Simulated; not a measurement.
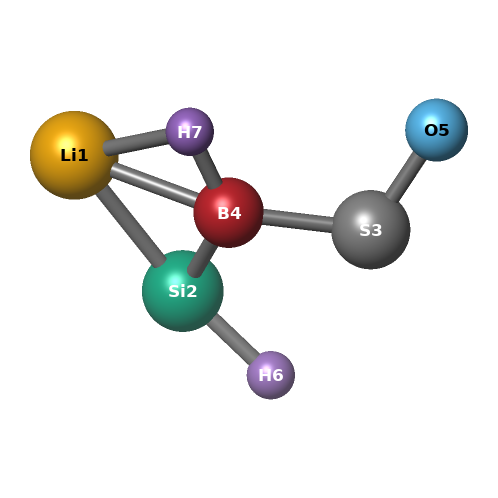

Atoms carry their numbers in the input. Computed geometry: PBE-D4/def2-SVP optimisation. No frequency run is at hand to confirm it as a minimum.

List the bonds and their lengths.

| bond | length (Å) |
| --- | --- |
| Li1–Si2 | 2.370 |
| Li1–B4 | 2.148 |
| Li1–H7 | 1.874 |
| Si2–B4 | 1.962 |
| Si2–H6 | 1.520 |
| S3–B4 | 1.783 |
| S3–O5 | 1.532 |
| B4–H7 | 1.236 |

Run time: the run behind this (7 atoms in its input) took 16 s of wall time on 2 threads of AMD EPYC 9R45. The host was shared, so the time is rough. The program was a development build.
